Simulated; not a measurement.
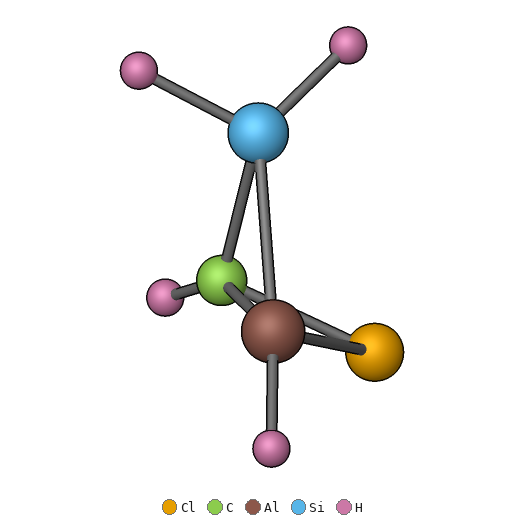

Harmonic vibrations computed with RKS PBE0-D4/def2-TZVP at a stationary point of the same level.

### Is this a minimum or a saddle point?

A minimum: no imaginary frequency, and the lowest mode lies at 171 cm⁻¹.

### List the wavenumbers.

18 modes: 171, 239, 389, 420, 430, 463, 523, 591, 633, 669, 762, 799, 923, 1069, 1965, 2186, 2206, 3191 cm⁻¹.

Run time: the PBE0-D4/def2-TZVP vibrational analysis behind this (8 atoms in its input) took 2.1 min (wall time) on 2 threads of Arm Neoverse V2. The host was shared, and the program was a development build.
